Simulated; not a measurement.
## Run report: BSiH6F, molecular dynamics (part 1 of 4)

BSiH6F, computed with RKS r2SCAN/6-31G*.

It belongs to a series of runs on one base structure; here: dynamics from the highest image of the converged band.

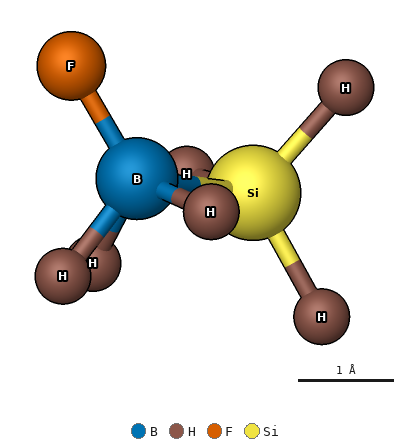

Fig. 1: The input geometry (ball-and-stick view, seen at a tilt).

Input
```yaml
crystal:
  periodic: [false, false, false]
  atoms:
    - { symbol: B, position_ang: [0.142002, 0.265021, 0.209895] }
    - { symbol: H, position_ang: [-0.48436, -0.538949, 1.028079] }
    - { symbol: F, position_ang: [1.397284, -0.200286, -0.10199] }
    - { symbol: H, position_ang: [-0.769512, 0.260741, -0.576682] }
    - { symbol: Si, position_ang: [0.119354, 2.282104, 0.756961] }
    - { symbol: H, position_ang: [1.030396, 2.638338, 1.880881] }
    - { symbol: H, position_ang: [0.594848, 2.982489, -0.466406] }
    - { symbol: H, position_ang: [-1.259193, 2.738417, 1.092567] }
    - { symbol: H, position_ang: [-0.14812, 0.360426, 1.441496] }
basis:
  gaussian: { orbitals: "6-31G*" }
hamiltonian:
  xc: r2scan
md:
  timestep: 0.5
  n_steps: 200
  ensemble: nve
  temperature: 100.0
  initial_velocities: maxwell_boltzmann
  seed: 11728
```

Run on 1 thread of Arm Neoverse V2, 24 GiB of memory available, shared host.

Launched with:
```bash
dft run input.yaml --threads 1 --pin off --max-ram 2048MiB --backend cpu --events-out ev --progress --plain --runs-dir out
```

The program's output
```
Engine: dft, aarch64-unknown-linux-gnu
Functional definition: r2SCAN
  parameter k0 = 0.174
  parameter k1 = 0.065
  parameter a1 = 4.9479
  exchange = r2scan_x(k0 = k0, k1 = k1, a1 = a1)
  correlation = r2scan_c
751 factors; their error is unknown
mean field evaluation 1: about -11362.9840 eV, gradient 2.8e1 eV
mean field evaluation 2: about -11361.9179 eV, gradient 3.9e1 eV
mean field evaluation 4: about -11364.6614 eV, gradient 1.4e0 eV
mean field evaluation 8: about -11364.6077 eV, gradient 1.8e-1 eV
mean field evaluation 16: about -11364.6078 eV, gradient 1.3e-5 eV
mean field -11364.60779398 eV, -417.6416332210 hartree, gradient 1.3e-5 eV, S^2 0.000000; 0 other end points of the search recorded, 0 dependent functions left out
the calculation of the forces begins
reference -11364.60780241 eV, -417.6416335306 hartree; 17, 17 occupied and 44, 44 virtual orbitals, 751 factors
md step     0: t =     0.00 fs  T =   100.0 K  F+E_penalty+E_count = -11364.60779398 eV  E_kin = 0.090482 eV  conserved = -11364.51731198 eV  (25 SCF iters)
these checks for a lower state are left out or cut short: starts, cluster_reference, orbital_swaps, neighbouring_geometries, increment
751 factors; their error is unknown
mean field -11364.60712363 eV, -417.6416085860 hartree, gradient 2.0e-5 eV, S^2 0.000000; 0 other end points of the search recorded, 0 dependent functions left out
the calculation of the forces begins
reference -11364.60713205 eV, -417.6416088956 hartree; 17, 17 occupied and 44, 44 virtual orbitals, 751 factors
md step     1: t =     0.50 fs  T =    99.3 K  F+E_penalty+E_count = -11364.60712363 eV  E_kin = 0.089815 eV  conserved = -11364.51730819 eV  (29 SCF iters)
[... from here on the SCF iterations and repeated set-up lines of each step are left out, up to the last step ...]
md step     2: t =     1.00 fs  T =    97.1 K  F+E_penalty+E_count = -11364.60517786 eV  E_kin = 0.087881 eV  conserved = -11364.51729645 eV  (29 SCF iters)
md step     3: t =     1.50 fs  T =    93.8 K  F+E_penalty+E_count = -11364.60214441 eV  E_kin = 0.084866 eV  conserved = -11364.51727840 eV  (29 SCF iters)
md step     4: t =     2.00 fs  T =    89.6 K  F+E_penalty+E_count = -11364.59831018 eV  E_kin = 0.081053 eV  conserved = -11364.51725684 eV  (29 SCF iters)
md step     5: t =     2.50 fs  T =    84.9 K  F+E_penalty+E_count = -11364.59401795 eV  E_kin = 0.076783 eV  conserved = -11364.51723501 eV  (29 SCF iters)
md step     6: t =     3.00 fs  T =    80.0 K  F+E_penalty+E_count = -11364.58961506 eV  E_kin = 0.072399 eV  conserved = -11364.51721604 eV  (28 SCF iters)
md step     7: t =     3.50 fs  T =    75.4 K  F+E_penalty+E_count = -11364.58540397 eV  E_kin = 0.068202 eV  conserved = -11364.51720234 eV  (28 SCF iters)
md step     8: t =     4.00 fs  T =    71.2 K  F+E_penalty+E_count = -11364.58160457 eV  E_kin = 0.064410 eV  conserved = -11364.51719503 eV  (28 SCF iters)
md step     9: t =     4.50 fs  T =    67.6 K  F+E_penalty+E_count = -11364.57833632 eV  E_kin = 0.061143 eV  conserved = -11364.51719381 eV  (29 SCF iters)
md step    10: t =     5.00 fs  T =    64.6 K  F+E_penalty+E_count = -11364.57562282 eV  E_kin = 0.058426 eV  conserved = -11364.51719711 eV  (23 SCF iters)
md step    11: t =     5.50 fs  T =    62.1 K  F+E_penalty+E_count = -11364.57341603 eV  E_kin = 0.056213 eV  conserved = -11364.51720256 eV  (29 SCF iters)
md step    12: t =     6.00 fs  T =    60.2 K  F+E_penalty+E_count = -11364.57163329 eV  E_kin = 0.054426 eV  conserved = -11364.51720759 eV  (29 SCF iters)
md step    13: t =     6.50 fs  T =    58.6 K  F+E_penalty+E_count = -11364.57019737 eV  E_kin = 0.052987 eV  conserved = -11364.51721005 eV  (29 SCF iters)
md step    14: t =     7.00 fs  T =    57.3 K  F+E_penalty+E_count = -11364.56907070 eV  E_kin = 0.051862 eV  conserved = -11364.51720856 eV  (29 SCF iters)
md step    15: t =     7.50 fs  T =    56.4 K  F+E_penalty+E_count = -11364.56827696 eV  E_kin = 0.051074 eV  conserved = -11364.51720283 eV  (29 SCF iters)
md step    16: t =     8.00 fs  T =    56.0 K  F+E_penalty+E_count = -11364.56790640 eV  E_kin = 0.050713 eV  conserved = -11364.51719355 eV  (29 SCF iters)
md step    17: t =     8.50 fs  T =    56.3 K  F+E_penalty+E_count = -11364.56810496 eV  E_kin = 0.050923 eV  conserved = -11364.51718231 eV  (26 SCF iters)
md step    18: t =     9.00 fs  T =    57.3 K  F+E_penalty+E_count = -11364.56904970 eV  E_kin = 0.051878 eV  conserved = -11364.51717130 eV  (28 SCF iters)
md step    19: t =     9.50 fs  T =    59.4 K  F+E_penalty+E_count = -11364.57091489 eV  E_kin = 0.053752 eV  conserved = -11364.51716287 eV  (28 SCF iters)
md step    20: t =    10.00 fs  T =    62.6 K  F+E_penalty+E_count = -11364.57383450 eV  E_kin = 0.056675 eV  conserved = -11364.51715943 eV  (28 SCF iters)
md step    21: t =    10.50 fs  T =    67.1 K  F+E_penalty+E_count = -11364.57786578 eV  E_kin = 0.060703 eV  conserved = -11364.51716294 eV  (28 SCF iters)
md step    22: t =    11.00 fs  T =    72.7 K  F+E_penalty+E_count = -11364.58296022 eV  E_kin = 0.065786 eV  conserved = -11364.51717460 eV  (28 SCF iters)
md step    23: t =    11.50 fs  T =    79.3 K  F+E_penalty+E_count = -11364.58894680 eV  E_kin = 0.071752 eV  conserved = -11364.51719458 eV  (28 SCF iters)
md step    24: t =    12.00 fs  T =    86.5 K  F+E_penalty+E_count = -11364.59553296 eV  E_kin = 0.078311 eV  conserved = -11364.51722171 eV  (28 SCF iters)
md step    25: t =    12.50 fs  T =    94.0 K  F+E_penalty+E_count = -11364.60232757 eV  E_kin = 0.085075 eV  conserved = -11364.51725302 eV  (28 SCF iters)
md step    26: t =    13.00 fs  T =   101.2 K  F+E_penalty+E_count = -11364.60889038 eV  E_kin = 0.091607 eV  conserved = -11364.51728382 eV  (28 SCF iters)
md step    27: t =    13.50 fs  T =   107.8 K  F+E_penalty+E_count = -11364.61480851 eV  E_kin = 0.097501 eV  conserved = -11364.51730770 eV  (28 SCF iters)
md step    28: t =    14.00 fs  T =   113.3 K  F+E_penalty+E_count = -11364.61979558 eV  E_kin = 0.102478 eV  conserved = -11364.51731756 eV  (28 SCF iters)
md step    29: t =    14.50 fs  T =   117.7 K  F+E_penalty+E_count = -11364.62379629 eV  E_kin = 0.106489 eV  conserved = -11364.51730769 eV  (28 SCF iters)
md step    30: t =    15.00 fs  T =   121.3 K  F+E_penalty+E_count = -11364.62706298 eV  E_kin = 0.109786 eV  conserved = -11364.51727705 eV  (28 SCF iters)
md step    31: t =    15.50 fs  T =   124.8 K  F+E_penalty+E_count = -11364.63015648 eV  E_kin = 0.112924 eV  conserved = -11364.51723241 eV  (28 SCF iters)
md step    32: t =    16.00 fs  T =   128.9 K  F+E_penalty+E_count = -11364.63382839 eV  E_kin = 0.116640 eV  conserved = -11364.51718851 eV  (27 SCF iters)
md step    33: t =    16.50 fs  T =   134.4 K  F+E_penalty+E_count = -11364.63878531 eV  E_kin = 0.121621 eV  conserved = -11364.51716387 eV  (28 SCF iters)
md step    34: t =    17.00 fs  T =   141.7 K  F+E_penalty+E_count = -11364.64540692 eV  E_kin = 0.128235 eV  conserved = -11364.51717159 eV  (28 SCF iters)
md step    35: t =    17.50 fs  T =   150.7 K  F+E_penalty+E_count = -11364.65355352 eV  E_kin = 0.136342 eV  conserved = -11364.51721106 eV  (28 SCF iters)
md step    36: t =    18.00 fs  T =   160.6 K  F+E_penalty+E_count = -11364.66258337 eV  E_kin = 0.145316 eV  conserved = -11364.51726692 eV  (25 SCF iters)
md step    37: t =    18.50 fs  T =   170.5 K  F+E_penalty+E_count = -11364.67159630 eV  E_kin = 0.154281 eV  conserved = -11364.51731567 eV  (29 SCF iters)
md step    38: t =    19.00 fs  T =   179.5 K  F+E_penalty+E_count = -11364.67979498 eV  E_kin = 0.162457 eV  conserved = -11364.51733785 eV  (28 SCF iters)
md step    39: t =    19.50 fs  T =   187.3 K  F+E_penalty+E_count = -11364.68679039 eV  E_kin = 0.169465 eV  conserved = -11364.51732588 eV  (27 SCF iters)
md step    40: t =    20.00 fs  T =   193.9 K  F+E_penalty+E_count = -11364.69272676 eV  E_kin = 0.175441 eV  conserved = -11364.51728542 eV  (28 SCF iters)
md step    41: t =    20.50 fs  T =   200.0 K  F+E_penalty+E_count = -11364.69819828 eV  E_kin = 0.180966 eV  conserved = -11364.51723204 eV  (28 SCF iters)
md step    42: t =    21.00 fs  T =   206.5 K  F+E_penalty+E_count = -11364.70400940 eV  E_kin = 0.186824 eV  conserved = -11364.51718532 eV  (28 SCF iters)
md step    43: t =    21.50 fs  T =   214.1 K  F+E_penalty+E_count = -11364.71086819 eV  E_kin = 0.193705 eV  conserved = -11364.51716365 eV  (28 SCF iters)
md step    44: t =    22.00 fs  T =   223.2 K  F+E_penalty+E_count = -11364.71909915 eV  E_kin = 0.201919 eV  conserved = -11364.51717966 eV  (28 SCF iters)
md step    45: t =    22.50 fs  T =   233.4 K  F+E_penalty+E_count = -11364.72845379 eV  E_kin = 0.211219 eV  conserved = -11364.51723512 eV  (28 SCF iters)
md step    46: t =    23.00 fs  T =   244.0 K  F+E_penalty+E_count = -11364.73809714 eV  E_kin = 0.220781 eV  conserved = -11364.51731631 eV  (28 SCF iters)
md step    47: t =    23.50 fs  T =   253.6 K  F+E_penalty+E_count = -11364.74683978 eV  E_kin = 0.229448 eV  conserved = -11364.51739185 eV  (28 SCF iters)
md step    48: t =    24.00 fs  T =   261.1 K  F+E_penalty+E_count = -11364.75363422 eV  E_kin = 0.236215 eV  conserved = -11364.51741957 eV  (28 SCF iters)
md step    49: t =    24.50 fs  T =   266.2 K  F+E_penalty+E_count = -11364.75820883 eV  E_kin = 0.240840 eV  conserved = -11364.51736834 eV  (27 SCF iters)
md step    50: t =    25.00 fs  T =   269.9 K  F+E_penalty+E_count = -11364.76149536 eV  E_kin = 0.244246 eV  conserved = -11364.51724904 eV  (28 SCF iters)
md step    51: t =    25.50 fs  T =   274.4 K  F+E_penalty+E_count = -11364.76540527 eV  E_kin = 0.248278 eV  conserved = -11364.51712737 eV  (27 SCF iters)
md step    52: t =    26.00 fs  T =   281.5 K  F+E_penalty+E_count = -11364.77181399 eV  E_kin = 0.254727 eV  conserved = -11364.51708725 eV  (28 SCF iters)
md step    53: t =    26.50 fs  T =   291.9 K  F+E_penalty+E_count = -11364.78131528 eV  E_kin = 0.264152 eV  conserved = -11364.51716304 eV  (28 SCF iters)
md step    54: t =    27.00 fs  T =   304.4 K  F+E_penalty+E_count = -11364.79273636 eV  E_kin = 0.275432 eV  conserved = -11364.51730420 eV  (24 SCF iters)
md step    55: t =    27.50 fs  T =   316.6 K  F+E_penalty+E_count = -11364.80389916 eV  E_kin = 0.286482 eV  conserved = -11364.51741670 eV  (28 SCF iters)
md step    56: t =    28.00 fs  T =   326.7 K  F+E_penalty+E_count = -11364.81303893 eV  E_kin = 0.295604 eV  conserved = -11364.51743457 eV  (28 SCF iters)
md step    57: t =    28.50 fs  T =   334.3 K  F+E_penalty+E_count = -11364.81982507 eV  E_kin = 0.302468 eV  conserved = -11364.51735679 eV  (27 SCF iters)
md step    58: t =    29.00 fs  T =   340.6 K  F+E_penalty+E_count = -11364.82541405 eV  E_kin = 0.308182 eV  conserved = -11364.51723217 eV  (28 SCF iters)
md step    59: t =    29.50 fs  T =   347.7 K  F+E_penalty+E_count = -11364.83171807 eV  E_kin = 0.314594 eV  conserved = -11364.51712437 eV  (27 SCF iters)
md step    60: t =    30.00 fs  T =   357.3 K  F+E_penalty+E_count = -11364.84041230 eV  E_kin = 0.323328 eV  conserved = -11364.51708402 eV  (27 SCF iters)
md step    61: t =    30.50 fs  T =   370.2 K  F+E_penalty+E_count = -11364.85213155 eV  E_kin = 0.334998 eV  conserved = -11364.51713358 eV  (27 SCF iters)
md step    62: t =    31.00 fs  T =   385.6 K  F+E_penalty+E_count = -11364.86612248 eV  E_kin = 0.348864 eV  conserved = -11364.51725837 eV  (27 SCF iters)
md step    63: t =    31.50 fs  T =   401.3 K  F+E_penalty+E_count = -11364.88049527 eV  E_kin = 0.363091 eV  conserved = -11364.51740430 eV  (28 SCF iters)
md step    64: t =    32.00 fs  T =   415.1 K  F+E_penalty+E_count = -11364.89309716 eV  E_kin = 0.375608 eV  conserved = -11364.51748948 eV  (28 SCF iters)
md step    65: t =    32.50 fs  T =   425.9 K  F+E_penalty+E_count = -11364.90277294 eV  E_kin = 0.385326 eV  conserved = -11364.51744648 eV  (28 SCF iters)
md step    66: t =    33.00 fs  T =   434.4 K  F+E_penalty+E_count = -11364.91033665 eV  E_kin = 0.393051 eV  conserved = -11364.51728555 eV  (27 SCF iters)
md step    67: t =    33.50 fs  T =   443.4 K  F+E_penalty+E_count = -11364.91833207 eV  E_kin = 0.401212 eV  conserved = -11364.51712018 eV  (27 SCF iters)
md step    68: t =    34.00 fs  T =   455.6 K  F+E_penalty+E_count = -11364.92928919 eV  E_kin = 0.412197 eV  conserved = -11364.51709186 eV  (28 SCF iters)
md step    69: t =    34.50 fs  T =   471.3 K  F+E_penalty+E_count = -11364.94364117 eV  E_kin = 0.426404 eV  conserved = -11364.51723721 eV  (28 SCF iters)
md step    70: t =    35.00 fs  T =   488.2 K  F+E_penalty+E_count = -11364.95920432 eV  E_kin = 0.441758 eV  conserved = -11364.51744670 eV  (28 SCF iters)
md step    71: t =    35.50 fs  T =   503.1 K  F+E_penalty+E_count = -11364.97278953 eV  E_kin = 0.455219 eV  conserved = -11364.51757095 eV  (28 SCF iters)
md step    72: t =    36.00 fs  T =   513.8 K  F+E_penalty+E_count = -11364.98244039 eV  E_kin = 0.464895 eV  conserved = -11364.51754528 eV  (24 SCF iters)
md step    73: t =    36.50 fs  T =   520.6 K  F+E_penalty+E_count = -11364.98848185 eV  E_kin = 0.471073 eV  conserved = -11364.51740839 eV  (28 SCF iters)
md step    74: t =    37.00 fs  T =   525.8 K  F+E_penalty+E_count = -11364.99298145 eV  E_kin = 0.475730 eV  conserved = -11364.51725143 eV  (28 SCF iters)
md step    75: t =    37.50 fs  T =   531.8 K  F+E_penalty+E_count = -11364.99834566 eV  E_kin = 0.481182 eV  conserved = -11364.51716318 eV  (28 SCF iters)
md step    76: t =    38.00 fs  T =   540.2 K  F+E_penalty+E_count = -11365.00595043 eV  E_kin = 0.488766 eV  conserved = -11364.51718451 eV  (27 SCF iters)
md step    77: t =    38.50 fs  T =   550.6 K  F+E_penalty+E_count = -11365.01545854 eV  E_kin = 0.498152 eV  conserved = -11364.51730617 eV  (27 SCF iters)
md step    78: t =    39.00 fs  T =   560.9 K  F+E_penalty+E_count = -11365.02497054 eV  E_kin = 0.507500 eV  conserved = -11364.51747021 eV  (28 SCF iters)
md step    79: t =    39.50 fs  T =   568.5 K  F+E_penalty+E_count = -11365.03199170 eV  E_kin = 0.514418 eV  conserved = -11364.51757411 eV  (28 SCF iters)
md step    80: t =    40.00 fs  T =   571.9 K  F+E_penalty+E_count = -11365.03498320 eV  E_kin = 0.517446 eV  conserved = -11364.51753692 eV  (28 SCF iters)
md step    81: t =    40.50 fs  T =   571.7 K  F+E_penalty+E_count = -11365.03461404 eV  E_kin = 0.517263 eV  conserved = -11364.51735094 eV  (27 SCF iters)
md step    82: t =    41.00 fs  T =   570.9 K  F+E_penalty+E_count = -11365.03374270 eV  E_kin = 0.516603 eV  conserved = -11364.51713988 eV  (28 SCF iters)
md step    83: t =    41.50 fs  T =   573.0 K  F+E_penalty+E_count = -11365.03553161 eV  E_kin = 0.518456 eV  conserved = -11364.51707529 eV  (28 SCF iters)
md step    84: t =    42.00 fs  T =   578.8 K  F+E_penalty+E_count = -11365.04095098 eV  E_kin = 0.523746 eV  conserved = -11364.51720476 eV  (28 SCF iters)
md step    85: t =    42.50 fs  T =   586.5 K  F+E_penalty+E_count = -11365.04804665 eV  E_kin = 0.530634 eV  conserved = -11364.51741286 eV  (27 SCF iters)
md step    86: t =    43.00 fs  T =   592.5 K  F+E_penalty+E_count = -11365.05362010 eV  E_kin = 0.536081 eV  conserved = -11364.51753956 eV  (28 SCF iters)
md step    87: t =    43.50 fs  T =   594.8 K  F+E_penalty+E_count = -11365.05566463 eV  E_kin = 0.538159 eV  conserved = -11364.51750554 eV  (27 SCF iters)
md step    88: t =    44.00 fs  T =   593.8 K  F+E_penalty+E_count = -11365.05460147 eV  E_kin = 0.537248 eV  conserved = -11364.51735346 eV  (27 SCF iters)
md step    89: t =    44.50 fs  T =   591.9 K  F+E_penalty+E_count = -11365.05271041 eV  E_kin = 0.535528 eV  conserved = -11364.51718250 eV  (28 SCF iters)
md step    90: t =    45.00 fs  T =   591.8 K  F+E_penalty+E_count = -11365.05259999 eV  E_kin = 0.535513 eV  conserved = -11364.51708739 eV  (25 SCF iters)
md step    91: t =    45.50 fs  T =   595.3 K  F+E_penalty+E_count = -11365.05574445 eV  E_kin = 0.538634 eV  conserved = -11364.51711049 eV  (27 SCF iters)
md step    92: t =    46.00 fs  T =   601.8 K  F+E_penalty+E_count = -11365.06177129 eV  E_kin = 0.544532 eV  conserved = -11364.51723973 eV  (28 SCF iters)
md step    93: t =    46.50 fs  T =   609.2 K  F+E_penalty+E_count = -11365.06866203 eV  E_kin = 0.551252 eV  conserved = -11364.51740958 eV  (28 SCF iters)
md step    94: t =    47.00 fs  T =   614.8 K  F+E_penalty+E_count = -11365.07381322 eV  E_kin = 0.556295 eV  conserved = -11364.51751837 eV  (28 SCF iters)
md step    95: t =    47.50 fs  T =   616.9 K  F+E_penalty+E_count = -11365.07562557 eV  E_kin = 0.558148 eV  conserved = -11364.51747772 eV  (28 SCF iters)
md step    96: t =    48.00 fs  T =   616.1 K  F+E_penalty+E_count = -11365.07479472 eV  E_kin = 0.557501 eV  conserved = -11364.51729351 eV  (27 SCF iters)
md step    97: t =    48.50 fs  T =   615.7 K  F+E_penalty+E_count = -11365.07416495 eV  E_kin = 0.557073 eV  conserved = -11364.51709229 eV  (27 SCF iters)
md step    98: t =    49.00 fs  T =   618.6 K  F+E_penalty+E_count = -11365.07675423 eV  E_kin = 0.559709 eV  conserved = -11364.51704501 eV  (27 SCF iters)
md step    99: t =    49.50 fs  T =   625.6 K  F+E_penalty+E_count = -11365.08327606 eV  E_kin = 0.566084 eV  conserved = -11364.51719203 eV  (28 SCF iters)
md step   100: t =    50.00 fs  T =   634.5 K  F+E_penalty+E_count = -11365.09150115 eV  E_kin = 0.574087 eV  conserved = -11364.51741401 eV  (28 SCF iters)
md step   101: t =    50.50 fs  T =   641.6 K  F+E_penalty+E_count = -11365.09803914 eV  E_kin = 0.580496 eV  conserved = -11364.51754327 eV  (27 SCF iters)
md step   102: t =    51.00 fs  T =   644.7 K  F+E_penalty+E_count = -11365.10084336 eV  E_kin = 0.583336 eV  conserved = -11364.51750750 eV  (27 SCF iters)
md step   103: t =    51.50 fs  T =   644.3 K  F+E_penalty+E_count = -11365.10036038 eV  E_kin = 0.583002 eV  conserved = -11364.51735807 eV  (27 SCF iters)
md step   104: t =    52.00 fs  T =   642.8 K  F+E_penalty+E_count = -11365.09883399 eV  E_kin = 0.581636 eV  conserved = -11364.51719778 eV  (28 SCF iters)
md step   105: t =    52.50 fs  T =   642.8 K  F+E_penalty+E_count = -11365.09872829 eV  E_kin = 0.581614 eV  conserved = -11364.51711455 eV  (28 SCF iters)
md step   106: t =    53.00 fs  T =   645.6 K  F+E_penalty+E_count = -11365.10132458 eV  E_kin = 0.584173 eV  conserved = -11364.51715146 eV  (27 SCF iters)
md step   107: t =    53.50 fs  T =   650.7 K  F+E_penalty+E_count = -11365.10603968 eV  E_kin = 0.588747 eV  conserved = -11364.51729219 eV  (28 SCF iters)
md step   108: t =    54.00 fs  T =   655.6 K  F+E_penalty+E_count = -11365.11069174 eV  E_kin = 0.593227 eV  conserved = -11364.51746430 eV  (28 SCF iters)
```

Cost: the r2SCAN/6-31G* dynamics run behind this (9 atoms in its input) took 9.4 min of wall time on one thread of Arm Neoverse V2. The machine was shared, and the program was a development build.
